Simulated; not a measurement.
```yaml
atoms:
  - { symbol: Ga, position_ang: [-0.1100, 0.8080, 0.6647] }
  - { symbol: N, position_ang: [1.4400, -0.4326, -0.0573] }
  - { symbol: O, position_ang: [-1.2844, -0.6898, 0.4810] }
  - { symbol: C, position_ang: [-1.5192, 0.2762, -0.5290] }
  - { symbol: H, position_ang: [1.8555, -0.1864, -0.9472] }
  - { symbol: H, position_ang: [0.3997, 1.4040, 1.9973] }
  - { symbol: H, position_ang: [0.8341, -1.2454, -0.1763] }
  - { symbol: H, position_ang: [2.1784, -0.6618, 0.5974] }
  - { symbol: H, position_ang: [-2.4903, 0.7763, -0.4768] }
  - { symbol: H, position_ang: [-1.3037, -0.0485, -1.5536] }
```

The product side of a reaction path; geometry: PBE0-D4/def2-TZVP.

All numbers below come from RKS PBE0-D4/def2-TZVPP.

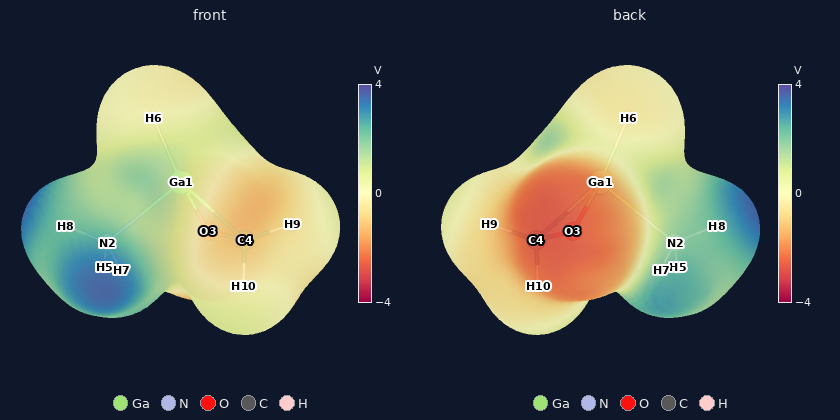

CH$_{6}$GaNO. The molecular electrostatic potential painted on the density surface at 0.004 e/bohr³, seen from the front and from behind; the colour scale runs from red (negative) to blue (positive).

Q: Which sites attract a positive test charge, and which a negative one?

A: A positive charge is drawn to the negative regions and a negative charge to the positive ones. The most negative region (about −2.8 V) lies over O3, the most positive (about +3.6 V) over H5 and H8. O3 is a likely acceptor of a hydrogen bond.

Cost: the PBE0-D4/def2-TZVPP run behind this (10 atoms in its input) took 2.7 s of wall time on 4 threads of Arm Neoverse V1. The command was `dft run in.yaml --threads 4 --pin off --events-out ev --progress --plain --max-ram 9574MiB`. The host was shared, and the program was a development build.
